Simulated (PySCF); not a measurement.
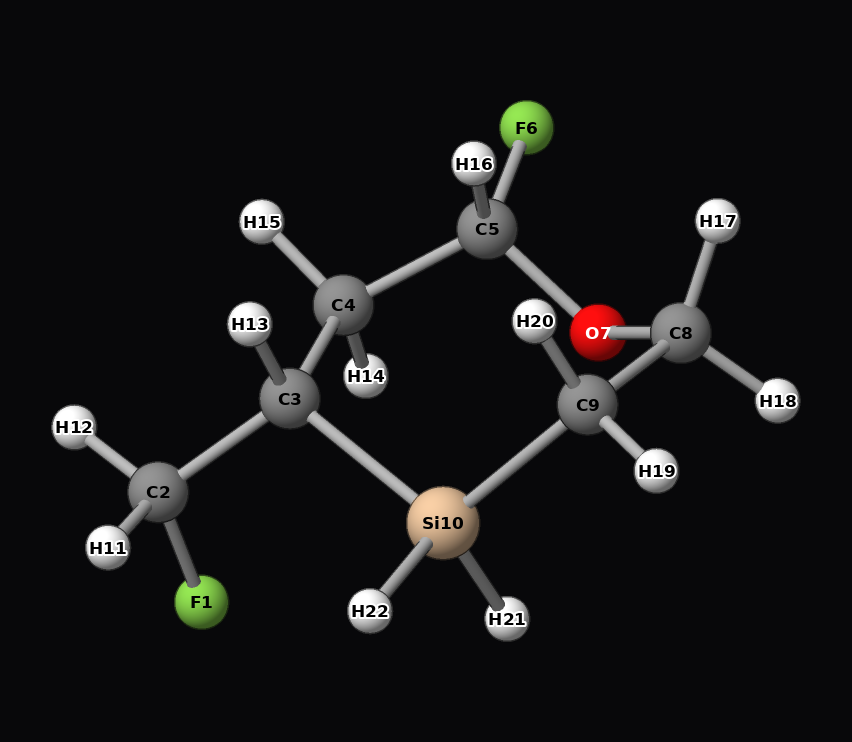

The questions are on isotropic NMR shieldings of the F atoms. Computed geometry: GFN2-xTB optimisation. No frequency run is at hand to confirm it as a minimum. Level of theory: GIAO PBE0/pcSseg-1 NMR shielding, non-relativistic, gas phase (PySCF 2.14.0).

Give the isotropic NMR shieldings of the F atoms atom by atom.

```
atom  σ (ppm)
  F1    420.4
  F6    313.6
```

The geometry is semi-empirical. Around Si such bond lengths and angles can be off by a tenth of an ångström or more and by several degrees, and values that hang on the shape move with them.

Timing: the PBE0/pcSseg-1 NMR shielding run behind this (22 atoms in its input) took 2.6 min on one thread of Intel Xeon at 2.5 GHz, with a peak memory of 1.1 GiB. The host was shared, so the time is rough.
